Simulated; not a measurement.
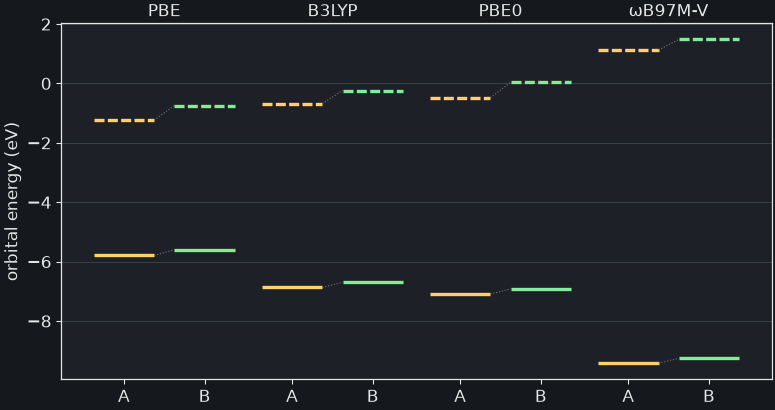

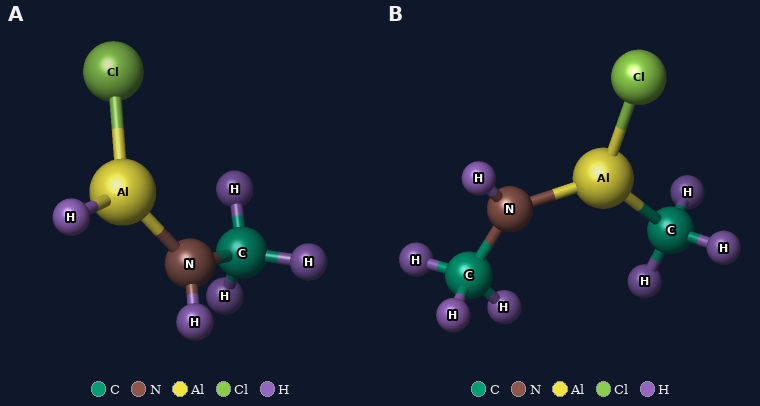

One change: A, CH₅AlClN (SMILES C[NH][AlH][Cl]), becomes B, C₂H₇AlClN (SMILES C[NH][Al]([CH3])[Cl]). H on Al is replaced by CH₃. HOMO (solid) and LUMO (dashed) computed in def2-TZVPP at PBE0-D4/def2-TZVP geometries, both minima by their frequencies, gas phase. Empty levels above zero depend strongly on the basis.

What does the change do to HOMO and LUMO?

PBE: the HOMO rises by 0.20 eV, the LUMO rises by 0.49 eV, and the separation goes from 4.56 to 4.85 eV. B3LYP: the HOMO rises by 0.18 eV, the LUMO rises by 0.44 eV, and the separation goes from 6.19 to 6.46 eV. PBE0: the HOMO rises by 0.18 eV, the LUMO rises by 0.53 eV, and the separation goes from 6.61 to 6.96 eV. ωB97M-V: the HOMO rises by 0.17 eV, the LUMO rises by 0.36 eV, and the separation goes from 10.55 to 10.74 eV.

Do the functionals agree on the effect?

They agree on the direction for both levels; the HOMO shift lies between 0.17 and 0.20 eV and the LUMO shift between 0.36 and 0.53 eV, while the separations themselves differ by up to 6.0 eV between functionals.

Caveats: one conformer of each flexible molecule.
